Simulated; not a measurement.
BH$_{4}$NOSi

```xyz
8

N    -0.5647    1.5959   -0.4407
B    -0.0880    0.3583   -0.0064
O     0.4152   -0.0957    1.1854
Si    0.4333   -1.4861    0.0495
H    -0.9086    1.7593   -1.3843
H    -0.5920    2.4125    0.1733
H     1.8311   -1.9914   -0.1767
H    -0.4342   -2.6099    0.5440
```

Theory: RKS PBE-D4/def2-SVP.

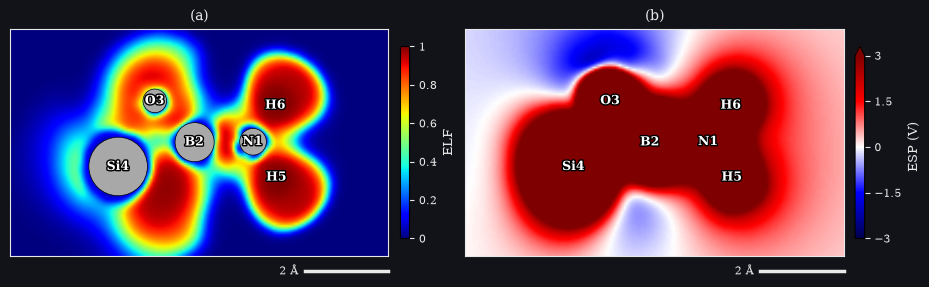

Figure 1. (a) electron localisation function; (b) electrostatic potential on the plane of atoms H5, N1 and H6. Grey discs cover the atomic cores in the ELF map.

Describe what can be read from this map.

Atoms in the plane: N, B, O, Si and H. B–O (1.37 Å): the ELF peaks at about 0.90 between the atoms: a polar covalent bond. B–N (1.40 Å): the ELF peaks at about 0.90 between the atoms: a shared but strongly polarised pair. Si–O (1.80 Å): the ELF peaks at about 0.80 between the atoms; a shared but strongly polarised pair. Si–B (1.92 Å): the ELF peaks at about 0.70 between the atoms. N–H (1.02 Å): the ELF climbs to about 1 towards the hydrogen, as it does in any bond to H; a covalent bond by its length. The ELF also peaks beside O3, away from the bonds: lone-pair regions. In this plane, outside the dense part of the molecule, the potential is most negative (−2.0 V) near O3.

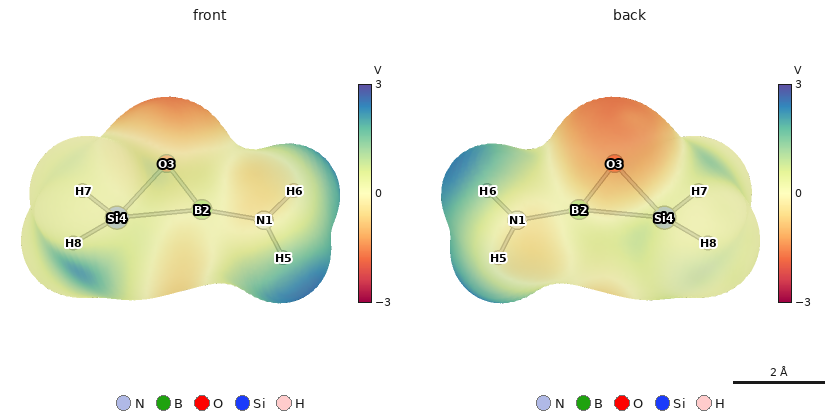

Figure 2. The electrostatic potential painted on the density surface at 0.004 e/bohr³, seen from the front and from behind; red is negative and blue positive.

Which sites attract a positive test charge, and which a negative one?

A positive charge is drawn to the negative regions and a negative charge to the positive ones. The most negative region (about −1.7 V, or −39 kcal/mol for a unit charge) lies over O3, the most positive (about +2.5 V, or +58 kcal/mol for a unit charge) over H5 and H6. O3 is a likely acceptor of a hydrogen bond.

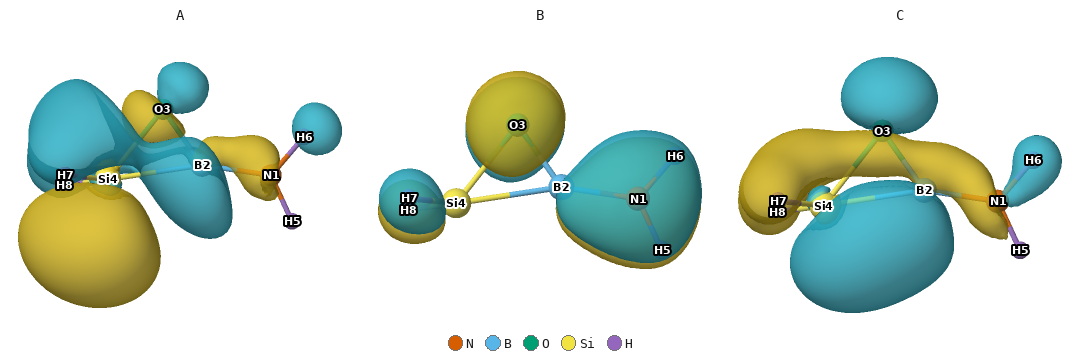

Figure 3. Three frontier orbitals at ±0.08 Å⁻³ᐟ² (yellow and cyan are the two phases), in no order.

Which picture is the HOMO−1, the HOMO and the LUMO?

B is the HOMO−1 (−6.48 eV). By Hirshfeld shares it lies mainly on N1 (about 50 %) and O3 (about 25 %); largely a combination of lone pairs on N1 and O3. C is the HOMO (−5.56 eV). It lies mainly on Si4 (about 40 %), O3 (about 25 %) and B2 (about 25 %). A is the LUMO (−1.09 eV). It lies mainly on Si4 (about 55 %), B2 (about 15 %) and O3 (about 10 %).

What is the HOMO–LUMO gap?

4.47 eV between the orbital energies.

The PBE-D4/def2-SVP relaxation behind this (8 atoms in its input) took 30 s (wall time) on one thread of Arm Neoverse V2, with a peak memory of 0.16 GiB. The command was `dft run input.yaml --threads 1 --pin off --max-ram 2048MiB --backend cpu --events-out ev --progress --plain --runs-dir out`. The host was shared, so the time is rough. The program was a development build.
